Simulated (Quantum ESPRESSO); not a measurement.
# LuSb (invented, zincblende type): band edges, effective masses and transport

How do electrons and holes move in LuSb (invented, zincblende type)? Find the band edges, their curvature and the transport coefficients against doping.

Calculated with Quantum ESPRESSO 7.5; DFT PBEsol, scalar-relativistic, plane waves, PseudoDojo stringent norm-conserving pseudopotentials.

**1. Set-up**

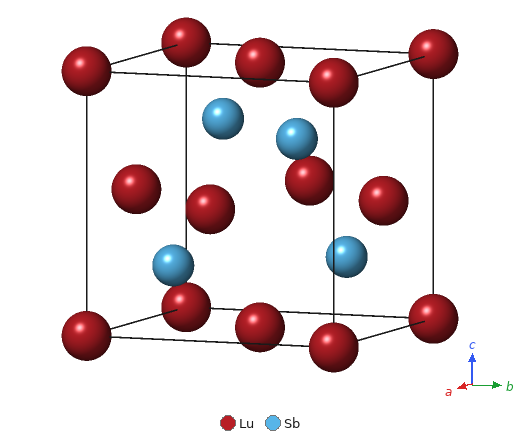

The cell as given, slightly off an axis (lutetium red, antimony blue). This picture shows the conventional cell, with its axes. Some periodic images of atoms are drawn too.

**2. A first look on a coarse mesh**

A coarse mesh with broad smearing shows cheaply whether there is a gap and how far the cell is from rest. The later settings follow from it.

Input file probe.in:

```
&CONTROL
  calculation = 'scf'
  prefix      = 'x'
  outdir      = './tmp'
  pseudo_dir  = './pseudo'
  tprnfor     = .true.
  tstress     = .true.
  verbosity   = 'high'
/
&SYSTEM
  ibrav       = 0
  nat         = 2
  ntyp        = 2
  ecutwfc     = 100.0
  occupations = 'smearing'
  smearing    = 'gaussian'
  degauss     = 0.01
/
&ELECTRONS
  conv_thr         = 1.0d-07
  mixing_beta      = 0.7
  electron_maxstep = 100
/
ATOMIC_SPECIES
 Lu    174.9668  Lu.upf
 Sb    121.7600  Sb.upf
CELL_PARAMETERS angstrom
     0.000000000    3.798960000    3.798960000
     3.798960000    0.000000000    3.798960000
     3.798960000    3.798960000    0.000000000
ATOMIC_POSITIONS crystal
 Lu     0.000000000   0.000000000   0.000000000
 Sb     0.250000000   0.250000000   0.250000000
K_POINTS automatic
 4 4 4 0 0 0
```

Command:

```console
$ OMP_NUM_THREADS=1 mpirun -n 4 pw.x -nk 4 -in probe.in > probe.out
```

Log:

```text
Program PWSCF v.7.5

     This program is part of the open-source Quantum ESPRESSO suite
     for quantum simulation of materials; please cite
         "P. Giannozzi et al., J. Phys.:Condens. Matter 21 395502 (2009);
         "P. Giannozzi et al., J. Phys.:Condens. Matter 29 465901 (2017);
         "P. Giannozzi et al., J. Chem. Phys. 152 154105 (2020);
     in publications or presentations arising from this work. More details at

     Message from routine setup:
     using ibrav=0 with symmetry is DISCOURAGED, use correct ibrav instead

     G-vector sticks info
     --------------------
     sticks:   dense  smooth     PW     G-vecs:    dense   smooth      PW
     Sum        2839    2839    769                99965    99965   14331

     Using Slab Decomposition

     bravais-lattice index     =            0
     lattice parameter (alat)  =      10.1526  a.u.
     unit-cell volume          =     739.9813 (a.u.)^3
     number of atoms/cell      =            2
     number of atomic types    =            2
     number of electrons       =        48.00
     number of Kohn-Sham states=           29
     kinetic-energy cutoff     =     100.0000  Ry
     charge density cutoff     =     400.0000  Ry
     scf convergence threshold =      1.0E-07
     mixing beta               =       0.7000
     number of iterations used =            8  plain     mixing
     Exchange-correlation= PBESOL
                           (   1   4  10   8   0   0   0)

     celldm(1)=  10.152631  celldm(2)=   0.000000  celldm(3)=   0.000000
     celldm(4)=   0.000000  celldm(5)=   0.000000  celldm(6)=   0.000000

     crystal axes: (cart. coord. in units of alat)
               a(1) = (   0.000000   0.707107   0.707107 )
               a(2) = (   0.707107   0.000000   0.707107 )
               a(3) = (   0.707107   0.707107   0.000000 )

     reciprocal axes: (cart. coord. in units 2 pi/alat)
               b(1) = ( -0.707107  0.707107  0.707107 )
               b(2) = (  0.707107 -0.707107  0.707107 )
               b(3) = (  0.707107  0.707107 -0.707107 )

     PseudoPot. # 1 for Lu read from file:
     ./pseudo/Lu.upf
     Pseudo is Norm-conserving + core correction, Zval = 25.0
     Using radial grid of 2008 points,  8 beta functions with:
                l(1) =   0
                l(2) =   0
                l(3) =   1
                l(4) =   1
                l(5) =   2
                l(6) =   2
                l(7) =   3
                l(8) =   3

     PseudoPot. # 2 for Sb read from file:
     ./pseudo/Sb.upf
     Pseudo is Norm-conserving + core correction, Zval = 23.0
     Using radial grid of 1434 points,  6 beta functions with:
                l(1) =   0
                l(2) =   0
                l(3) =   1
                l(4) =   1
                l(5) =   2
                l(6) =   2

     atomic species   valence    mass     pseudopotential
     Lu               25.00   174.96680     Lu( 1.00)
     Sb               23.00   121.76000     Sb( 1.00)

     24 Sym. Ops. (no inversion) found

                                    s                        frac. trans.

      isym =  1     identity

 cryst.   s( 1) = (     1          0          0      )
                  (     0          1          0      )
                  (     0          0          1      )

 cart.    s( 1) = (  1.0000000 -0.0000000  0.0000000 )
                  ( -0.0000000  1.0000000  0.0000000 )
                  ( -0.0000000  0.0000000  1.0000000 )

      isym =  2     180 deg rotation - cart. axis [0,0,1]

 cryst.   s( 2) = (     0          1         -1      )
                  (     1          0         -1      )
                  (     0          0         -1      )

 cart.    s( 2) = ( -1.0000000  0.0000000  0.0000000 )
                  (  0.0000000 -1.0000000  0.0000000 )
                  (  0.0000000 -0.0000000  1.0000000 )

      isym =  3     180 deg rotation - cart. axis [0,1,0]

 cryst.   s( 3) = (     0         -1          1      )
                  (     0         -1          0      )
                  (     1         -1          0      )

 cart.    s( 3) = ( -1.0000000 -0.0000000 -0.0000000 )
                  (  0.0000000  1.0000000 -0.0000000 )
                  (  0.0000000  0.0000000 -1.0000000 )

      isym =  4     180 deg rotation - cart. axis [1,0,0]

 cryst.   s( 4) = (    -1          0          0      )
                  (    -1          0          1      )
                  (    -1          1          0      )

 cart.    s( 4) = (  1.0000000  0.0000000 -0.0000000 )
                  ( -0.0000000 -1.0000000 -0.0000000 )
                  ( -0.0000000 -0.0000000 -1.0000000 )

      isym =  5     120 deg rotation - cart. axis [-1,-1,-1]

 cryst.   s( 5) = (     0          0          1      )
[...]
cart.    s( 5) = (  0.0000000  1.0000000 -0.0000000 )
[...]
isym =  6     120 deg rotation - cart. axis [-1,1,1]

 cryst.   s( 6) = (     1         -1          0      )
[...]
cart.    s( 6) = ( -0.0000000 -1.0000000 -0.0000000 )
[...]
isym =  7     120 deg rotation - cart. axis [1,1,-1]

 cryst.   s( 7) = (    -1          1          0      )
[...]
cart.    s( 7) = ( -0.0000000  1.0000000  0.0000000 )
[...]
isym =  8     120 deg rotation - cart. axis [1,-1,1]

 cryst.   s( 8) = (     0          0         -1      )
[...]
cart.    s( 8) = (  0.0000000 -1.0000000  0.0000000 )
[...]
isym =  9     120 deg rotation - cart. axis [1,1,1]

 cryst.   s( 9) = (     0          1          0      )
[...]
cart.    s( 9) = ( -0.0000000  0.0000000  1.0000000 )
[...]
isym = 10     120 deg rotation - cart. axis [-1,1,-1]

 cryst.   s(10) = (    -1          0          1      )
[...]
cart.    s(10) = (  0.0000000 -0.0000000  1.0000000 )
[...]
isym = 11     120 deg rotation - cart. axis [1,-1,-1]

 cryst.   s(11) = (     1          0         -1      )
[...]
cart.    s(11) = (  0.0000000  0.0000000 -1.0000000 )
[...]
isym = 12     120 deg rotation - cart. axis [-1,-1,1]

 cryst.   s(12) = (     0         -1          0      )
[...]
cart.    s(12) = ( -0.0000000 -0.0000000 -1.0000000 )
[...]
isym = 13     inv. 180 deg rotation - cart. axis [1,1,0]

 cryst.   s(13) = (     1          0         -1      )
[...]
-1.1569  -1.1403  -1.1403  -1.1403  -1.1110   4.2885   4.2885   4.2885
     5.7439   7.1168   7.1168   9.5234   9.5237

     occupation numbers
     1.0000   1.0000   1.0000   1.0000   1.0000   1.0000   1.0000   1.0000
     1.0000   1.0000   1.0000   1.0000   1.0000   1.0000   1.0000   1.0000
     1.0000   1.0000   1.0000   1.0000   1.0000   1.0000   1.0000   1.0000
     0.0000   0.0000   0.0000   0.0000   0.0000

          k = 0.1768 0.1768-0.1768 ( 12497 PWs)   bands (ev):

  -137.5072 -90.5162 -90.5162 -90.5162 -52.5609 -23.1026 -23.1026 -23.1012
   -22.3488 -22.3480 -22.3480 -22.3458 -22.3458  -2.9120  -1.1562  -1.1562
    -1.1553  -1.1413  -1.1413  -1.1402  -1.1142   3.3189   4.3459   4.3459
     7.0044   7.0556   7.0556   7.8453   8.8656

     occupation numbers
     1.0000   1.0000   1.0000   1.0000   1.0000   1.0000   1.0000   1.0000
     1.0000   1.0000   1.0000   1.0000   1.0000   1.0000   1.0000   1.0000
     1.0000   1.0000   1.0000   1.0000   1.0000   1.0000   1.0000   1.0000
     0.0000   0.0000   0.0000   0.0000   0.0000

          k =-0.3536-0.3536 0.3536 ( 12476 PWs)   bands (ev):

  -137.5072 -90.5162 -90.5162 -90.5162 -52.5609 -23.1021 -23.1021 -23.0993
   -22.3523 -22.3483 -22.3483 -22.3461 -22.3461  -2.7308  -1.1555  -1.1555
    -1.1520  -1.1424  -1.1424  -1.1402  -1.1206   2.7721   4.3878   4.3878
     6.6435   7.2526   7.2526   7.9419   8.1388

     occupation numbers
     1.0000   1.0000   1.0000   1.0000   1.0000   1.0000   1.0000   1.0000
[...]
0.0000   0.0000   0.0000   0.0000   0.0000

          k = 0.3536 0.0000 0.0000 ( 12455 PWs)   bands (ev):

[...]
6.5136   7.3173   7.3177   8.2575   8.3444

     occupation numbers
[...]
0.0000   0.0000   0.0000   0.0000   0.0000

          k =-0.1768-0.5303 0.5303 ( 12497 PWs)   bands (ev):

[...]
6.4676   6.8682   7.3269   7.9900   8.0489

     occupation numbers
[...]
0.0000   0.0000   0.0000   0.0000   0.0000

          k = 0.0000-0.3536 0.3536 ( 12488 PWs)   bands (ev):

[...]
6.7921   6.9365   7.2730   8.0434   8.6048

     occupation numbers
[...]
0.0000   0.0000   0.0000   0.0000   0.0000

          k =-0.7071 0.0000 0.0000 ( 12558 PWs)   bands (ev):

[...]
6.1368   6.3909   7.5456   7.6594   7.6594

     occupation numbers
[...]
1.0000   1.0000   1.0000   1.0000   1.0000   1.0000   1.0000   1.0000
     1.0000   1.0000   1.0000   1.0000   1.0000   1.0000   1.0000   1.0000
     0.0000   0.0000   0.0000   0.0000   0.0000

          k =-0.7071 0.3536 0.0000 ( 12488 PWs)   bands (ev):

  -137.5072 -90.5162 -90.5162 -90.5162 -52.5609 -23.1019 -23.1011 -23.0986
   -22.3527 -22.3494 -22.3486 -22.3474 -22.3463  -2.6114  -1.1552  -1.1551
    -1.1477  -1.1425  -1.1425  -1.1419  -1.1276   2.9391   3.7708   4.3270
     6.2404   7.0019   7.2267   7.7691   8.2271

     occupation numbers
     1.0000   1.0000   1.0000   1.0000   1.0000   1.0000   1.0000   1.0000
     1.0000   1.0000   1.0000   1.0000   1.0000   1.0000   1.0000   1.0000
     1.0000   1.0000   1.0000   1.0000   1.0000   1.0000   1.0000   1.0000
     0.0000   0.0000   0.0000   0.0000   0.0000

     the Fermi energy is     5.0346 ev

!    total energy              =    -998.41400404 Ry
     estimated scf accuracy    <       0.00000005 Ry
     smearing contrib. (-TS)   =      -0.00000000 Ry
     internal energy E=F+TS    =    -998.41400404 Ry

     The total energy is F=E-TS. E is the sum of the following terms:
     one-electron contribution =    -865.88918266 Ry
     hartree contribution      =     442.43935884 Ry
     xc contribution           =    -142.23243291 Ry
     ewald contribution        =    -432.73174731 Ry

     convergence has been achieved in   7 iterations

     Forces acting on atoms (cartesian axes, Ry/au):

     atom    1 type  1   force =     0.00000000    0.00000000    0.00000000
     atom    2 type  2   force =     0.00000000    0.00000000   -0.00000000
     The non-local contrib.  to forces
     atom    1 type  1   force =     0.00000000    0.00000000   -0.00000000
     atom    2 type  2   force =    -0.00000000   -0.00000000    0.00000000
     The ionic contribution  to forces
     atom    1 type  1   force =     0.00000000    0.00000000    0.00000000
     atom    2 type  2   force =     0.00000000   -0.00000000    0.00000000
     The local contribution  to forces
     atom    1 type  1   force =     0.00000000    0.00000000    0.00000000
     atom    2 type  2   force =    -0.00000000   -0.00000000   -0.00000000
     The core correction contribution to forces
     atom    1 type  1   force =    -0.00000000    0.00000000   -0.00000000
     atom    2 type  2   force =    -0.00000000   -0.00000000   -0.00000000
     The Hubbard contrib.    to forces
     atom    1 type  1   force =     0.00000000    0.00000000    0.00000000
     atom    2 type  2   force =     0.00000000    0.00000000    0.00000000
     The SCF correction term to forces
     atom    1 type  1   force =     0.00000000    0.00000000    0.00000000
     atom    2 type  2   force =    -0.00000000   -0.00000000   -0.00000000

     Total force =     0.000000     Total SCF correction =     0.000000

     Computing stress (Cartesian axis) and pressure

          total   stress  (Ry/bohr**3)                   (kbar)     P=      -72.56
  -0.00049328   0.00000000   0.00000000          -72.56        0.00        0.00
   0.00000000  -0.00049328   0.00000000            0.00      -72.56        0.00
   0.00000000   0.00000000  -0.00049328            0.00        0.00      -72.56

     kinetic stress (kbar)  63421.90     -0.00      0.00
                               -0.00  63421.90      0.00
                               -0.00      0.00  63421.90

     local   stress (kbar) -38566.22     -0.00      0.00
                               -0.00 -38566.22      0.00
                                0.00      0.00 -38566.22

     nonloc. stress (kbar) -18206.48      0.00      0.00
                                0.00 -18206.48      0.00
                                0.00      0.00 -18206.48

     hartree stress (kbar)  29318.34      0.00      0.00
                                0.00  29318.34      0.00
                                0.00      0.00  29318.34

     exc-cor stress (kbar)   5619.35     -0.00      0.00
                               -0.00   5619.35      0.00
                                0.00      0.00   5619.35

     corecor stress (kbar) -12984.38     -0.00      0.00
                               -0.00 -12984.38     -0.00
                                0.00     -0.00 -12984.38

     ewald   stress (kbar) -28675.06      0.00     -0.00
                                0.00 -28675.06      0.00
                               -0.00      0.00 -28675.06

     hubbard stress (kbar)      0.00      0.00      0.00
                                0.00      0.00      0.00
                                0.00      0.00      0.00

     DFT-D   stress (kbar)      0.00      0.00      0.00
[...]
XDM     stress (kbar)      0.00      0.00      0.00
[...]
dft-nl  stress (kbar)      0.00      0.00      0.00
                                0.00      0.00      0.00
                                0.00      0.00      0.00

     TS-vdW  stress (kbar)      0.00      0.00      0.00
                                0.00      0.00      0.00
                                0.00      0.00      0.00

     MDB     stress (kbar)      0.00      0.00      0.00
                                0.00      0.00      0.00
                                0.00      0.00      0.00

     3D-RISM stress (kbar)      0.00      0.00      0.00
                                0.00      0.00      0.00
                                0.00      0.00      0.00

     Writing all to output data dir ./tmp/x.save/ :
     XML data file, charge density, pseudopotentials, collected wavefunctions

   JOB DONE.
```

It took 19 s on 4 MPI ranks of Arm Neoverse V1, shared host; peak memory 0.17 GiB; 74 s of CPU time.

A gap read on the k-mesh alone can miss the band edges.

Numbers from this step:

- free energy: -13584.1145 eV
- energy per atom: -6792.0573 eV
- volume per atom: 54.83 Å³
- pressure: -7.256 GPa
- gap on the ground-state mesh: 1.328 eV

The cell starts stretched (-7.3 GPa), and the mesh shows a gap of 1.33 eV.

(Part 1 of 5 ends here.)

[Launcher and loader lines and one remark on files are left out of these logs.]

[Logs are printed without paths, hosts, clocks, repeated set-up lines and the standing remarks that a program may print on its own settings, such as how far it seeks lower states.]

[Hosts, paths, dates, database ids (printed as entryN), source tags and the programs' standing remarks are cut or masked in the printed files.]
